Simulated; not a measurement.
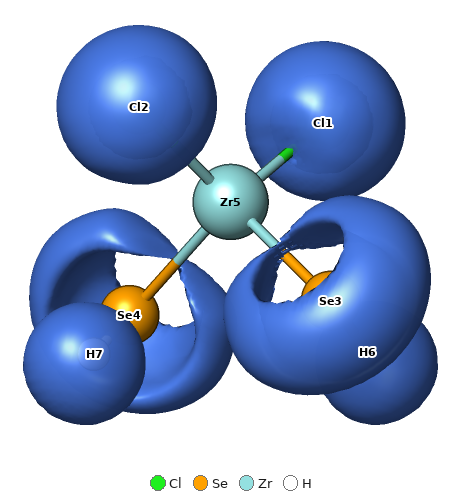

Figure. Cl2H2Se2Zr (SMILES [Cl][Zr]([Cl])([SeH])[SeH]). Isosurface of the ELF at 0.8 (blue), seen at a tilt. Only the valence region is drawn (cores and ρ < 0.01 e/Å³ removed).

Geometry: PBE0-D4/def2-SVP; core potentials replace the inner electrons of Zr.

Computed with isolated molecule in a Gaussian basis; Kohn-Sham density functional theory, functional PBE0.

Input

```
crystal:
  periodic: [false, false, false]
  atoms:
    - {symbol: Cl, position_ang: [-1.283407, -2.332449, -0.700757]}
    - {symbol: Cl, position_ang: [2.251133, -1.375824, 0.791374]}
    - {symbol: Se, position_ang: [-0.794696, 0.681384, 1.952376]}
    - {symbol: Se, position_ang: [0.390800, 0.890939, -1.993157]}
    - {symbol: Zr, position_ang: [0.174863, -0.666476, 0.015798]}
    - {symbol: H, position_ang: [-1.931234, 1.015078, 1.069080]}
    - {symbol: H, position_ang: [1.192551, 1.787359, -1.134704]}
basis:
  gaussian:
    orbitals: def2-SVPD
hamiltonian:
  xc: pbe0
output:
  forces: true
  orbitals: {seedname: orbitals}
```

Run with:

```sh
dft run input.yaml --threads 2 --pin off --max-ram 6090MiB --events-out events.jsonl --progress --plain --runs-dir runs
```

> Where are the electrons localised?

The surface consists of two regions around hydrogen nuclei, two regions wrapped around Cl (the valence shell of each) and two regions wrapped around Se (the valence shell of each).

Values along some short contacts:
Zr–Cl (2.33 Å): the ELF peaks at about 0.85 in the valence shell of Cl, 0.8 Å from its nucleus, and is about 0.35 at the midpoint. Zr–Se (2.55 Å): the ELF peaks at about 0.80 in the valence shell of Se, 1.1 Å from its nucleus, and is about 0.55 at the midpoint.

Timing: the run behind this (7 atoms in its input) took 14 s on 2 threads of Arm Neoverse V1. The host was shared, and the program was a development build.
